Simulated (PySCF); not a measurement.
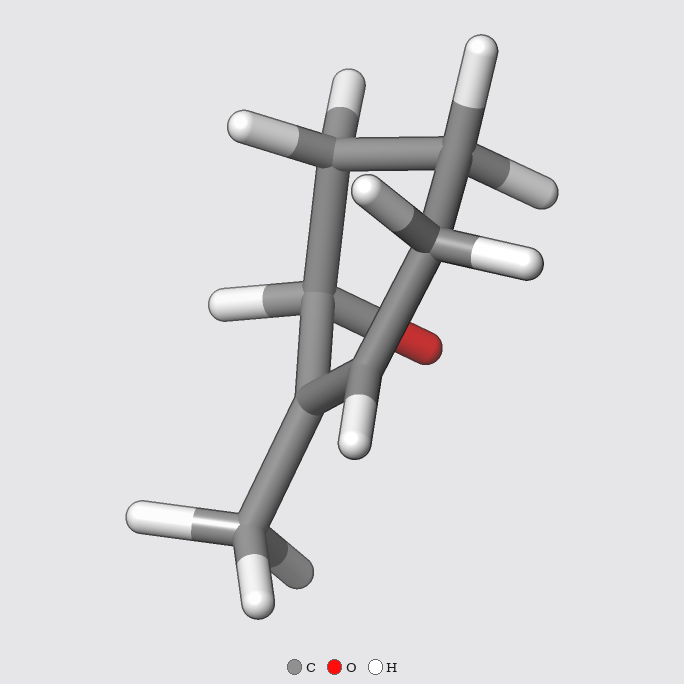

The species is neutral and a spin doublet. Computed geometry: GFN2-xTB optimisation. No frequency run is at hand to confirm it as a minimum. Method: UKS B3LYP, pcH-1 on C H O, non-relativistic (PySCF 2.14.0).

Computed properties:

The species is C7H11O (`CC1=CCCC[C@H]1[O]`).
- ⟨S²⟩ of the determinant: 0.757
- isotropic g value: 2.01132

Run time: the PySCF run behind this (19 atoms in its input) took 85 s (wall time) on one thread of AMD EPYC 7B13, with a peak memory of 1.1 GiB. The host was shared with other jobs.
